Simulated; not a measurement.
# Sr on Al(100): the work function

The potential energy of an electron, averaged over planes parallel to the surface, for a clean slab of Al(100) and one with Sr on its upper face (r²SCAN). Zero is each slab's Fermi level.

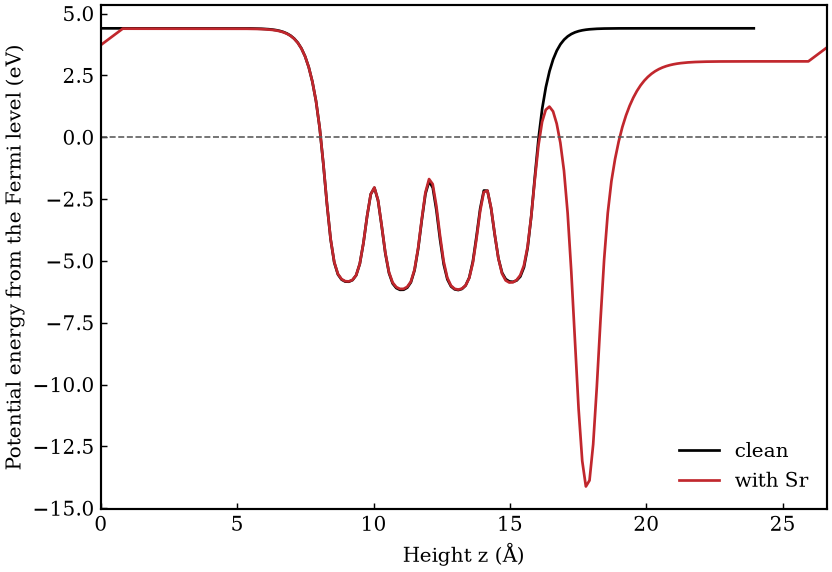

There is one Sr atom to 16.4 Å² of surface. Sr lowers the work function of the covered face from 4.40 to 3.07 eV; the bare lower face of the same slab stays at 4.39 eV. A drop means that the layer carries a dipole with its positive end outwards, of 0.12 e Å for each adsorbate. The slopes at the cell's edges are the counter-step of the dipole correction.

Values given without a source come from calculations.

Measured cost of the runs behind these results (r2SCAN, cutoff 500 eV), all on 4 threads of Arm Neoverse V1, shared host:

| run | formula | atoms | k-mesh | wall time |
| --- | --- | --- | --- | --- |
| relaxation of atoms | Al | 4 | 10×10×1 | 15 s |
| relaxation of atoms and DOS | SrAl8 | 18 | 5×5×1 | 1.9 min |
